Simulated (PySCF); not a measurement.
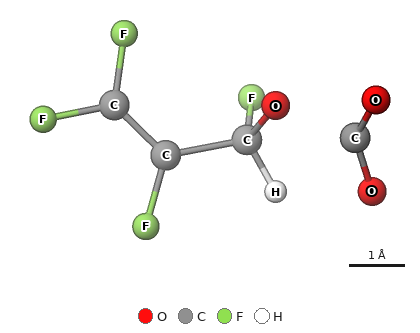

The input geometry (ball-and-stick view, seen at a tilt). Sticks are drawn by distance; a stretched bond gets none, so the picture shows separate pieces. Bond lengths as drawn: C–C 1.32 to 1.52 Å, C–F 1.32 to 1.43 Å, C–H 1.11 Å and C–O 1.19 to 1.31 Å.

# Run report: C4HF4O3 (charge −1), NMR shielding calculation

The run: NMR shielding calculation of C4HF4O3, charge −1. Method and program: GIAO PBE0/def2-SVP NMR shielding, non-relativistic, gas phase (PySCF 2.14.0).

The run did not end well. The geometry comes from this level: GFN2-xTB.

**Output**
```
final grid: 130248 points
cycle   1  E = -776.3671867139  dE =  1.947e+00  |g| = 1.422e+00  |ddm| = 4.100e+00
SCF not converged, last energy = -776.3671867139
```

This output came from the following input.

**Input file**
```
{"job": {"kind": "nmr", "xc": "PBE0", "basis": "def2-SVP", "pop": false, "scf": {"max_cycle": 1}}, "charge": -1, "multiplicity": 1}
O      2.401301    -1.498219     0.465341
C      2.430774    -0.329199     0.717153
O      3.132099     0.487275     1.224003
O      1.031237     0.413091     0.240277
C      0.173252    -0.351179    -0.393382
F      0.118589    -0.052605    -1.790661
C     -1.251046    -0.170801     0.106090
F     -1.824938    -1.244344     0.690986
C     -1.938782     0.960504     0.065264
F     -3.178745     1.122164     0.549610
F     -1.532630     2.089918    -0.482926
H      0.440088    -1.427291    -0.358905
```

The first line tells a small driver script what to run in PySCF; the rest is the geometry in Å.

Launched with:
```bash
OMP_NUM_THREADS=1 python <driver script> task.json out
```

**Outcome**

```csv
quantity,value
outcome,not converged
total energy,−776.367187 hartree
HOMO,−6.86 eV
LUMO,−0.58 eV
hardware,"1 CPU thread, shared host"
wall time,3.2 s
peak memory,0.66 GiB
```

**What went wrong**

Some settings of this run were drawn to be unusual or wrong. The run did not converge. At least one of its steps failed, so the values that rest on that step are not results.

Hardware used: one thread of Intel Xeon Platinum 8488C. The machine was shared with other jobs.
